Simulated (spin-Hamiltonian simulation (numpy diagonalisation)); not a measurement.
# Powder EPR of Rh²⁺ at 9.5 GHz

A spin Hamiltonian for Rh²⁺, solved numerically at 9.5 GHz and averaged over a powder, gives this EPR spectrum. It is a simulation with set parameters, not a fit to a sample.

Parameters: spin S = 1/2; g⊥ = 2.3125 and g∥ = 1.9656; A⊥(¹⁰³Rh) = −57.8 MHz and A∥(¹⁰³Rh) = −32.3 MHz; six neighbouring F atoms with an isotropic coupling of 186 MHz and a dipolar one of 63.0 MHz to ¹⁹F; line width 3 mT from peak to peak.

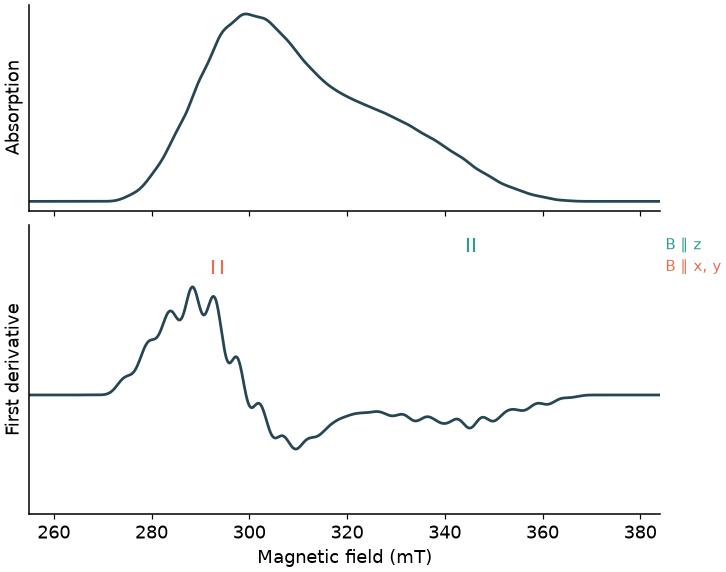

The marks above the curve show where single crystallites absorb with the field along the named axis, the nucleus included, without the splitting by neighbouring nuclei. By hν = g μ_B B the g values put the signals for fields along x, y and z at 293.5, 293.5 and 345.3 mT, before nuclei split or broaden them. Six equivalent ¹⁹F neighbours divide every line further into 7, 6.0 mT apart on average; the dipolar part of the coupling changes this with the direction of the field and adds shoulders.
